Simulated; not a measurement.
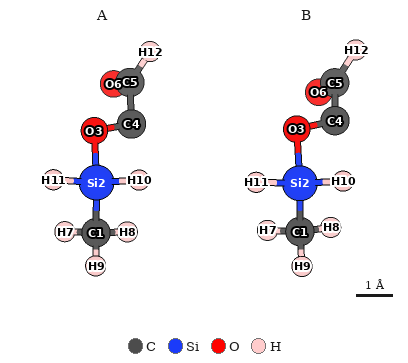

Two geometries of C3H6O2Si, drawn at one scale. One is the start of a relaxation, the other its converged end. A ball-and-stick model, seen from a free direction.

Computed with an electronic-structure code, RKS PBE0-D4/def2-TZVP. Settings: force threshold 0.005 eV/Å; at most 150 steps.

Question: Which geometry has the lower energy?

Answer: Structure A is the relaxed one. The start comes from PBE-D4/def2-SVP. Over 13 accepted moves (14 points after the start) the energy falls by 0.102 eV. Largest force component: 1.5 eV/Å at the start, 0.0028 eV/Å at the end. The line search rejected the trial step at point 3 of the run, counted from 0. The forces were under the threshold at step 11 (counted from 0), but the run went on from there. The largest move after the best rigid fit is that of O6, 0.24 Å. By element the largest moves are O 0.24 Å, H 0.17 Å, C 0.15 Å, Si 0.06 Å. Near-neighbour distances that change, for instance: Si2–O3 1.776 → 1.731 Å, C5–O6 1.235 → 1.209 Å, C1–Si2 1.865 → 1.847 Å, C5–H12 1.133 → 1.115 Å. Bond angles that change, for instance: C4–C5–O6 116.8° → 122.0°, O3–C4–C5 118.9° → 115.1°, C4–C5–H12 118.3° → 114.7°.

Run time: the PBE0-D4/def2-TZVP relaxation behind this (12 atoms in its input) took 62 s (wall time) on 4 threads of Arm Neoverse V1. Command: `dft run in.yaml --threads 4 --pin off --events-out ev --progress --plain --max-ram 10444MiB`. The host was shared with other jobs. The program was a development build.
